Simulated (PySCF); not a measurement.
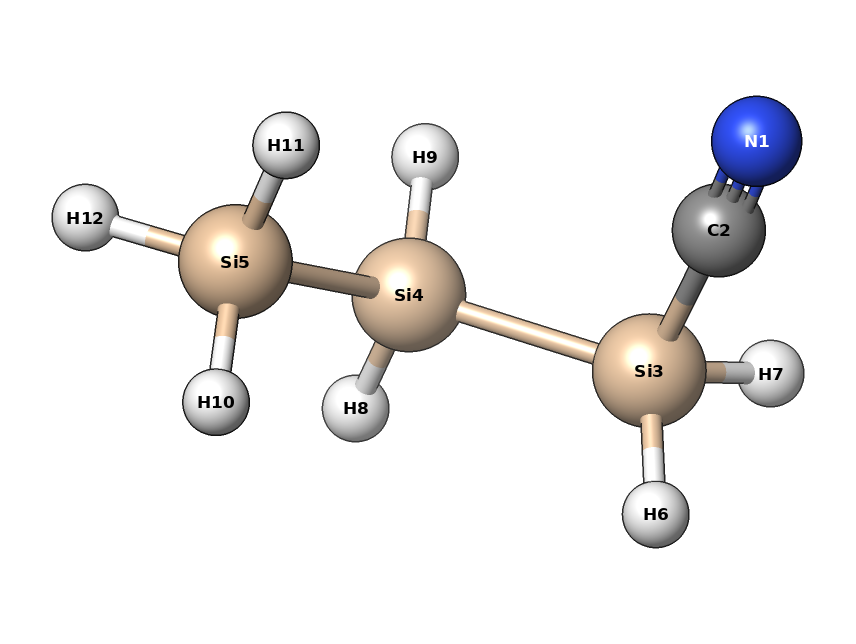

Computed geometry: GFN2-xTB optimisation. No frequency run is at hand to confirm it as a minimum. Properties computed with B3LYP/pcJ-1 indirect spin-spin coupling, non-relativistic, gas phase (PySCF 2.14.0). Isotopes: 13C, 1H, 15N, 29Si.

Give the spin–spin coupling constants of these pairs, with the number of bonds between them: Si5/H11, N1/Si3, C2/Si4, Si4/H12, Si4/H6, Si4/H7, N1/Si4, N1/H7, Si3/H11.

| pair | bonds apart | J (Hz) |
| --- | --- | --- |
| Si5, H11 | 1 | −214.7 |
| N1, Si3 | 2 | −3.5 |
| C2, Si4 | 2 | −4.2 |
| Si4, H12 | 2 | −9.4 |
| Si4, H6 | 2 | −11.3 |
| Si4, H7 | 2 | −8.7 |
| N1, Si4 | 3 | 0.5 |
| N1, H7 | 3 | −1.2 |
| Si3, H11 | 3 | 0.8 |

The geometry is semi-empirical. Around Si such bond lengths and angles can be off by a tenth of an ångström or more and by several degrees, and values that hang on the shape move with them.

Cost: the B3LYP/pcJ-1 indirect spin-spin coupling run behind this (12 atoms in its input) took 38 s (wall time) on one thread of AMD EPYC 7R43, with a peak memory of 1.1 GiB. The host was shared with other jobs.
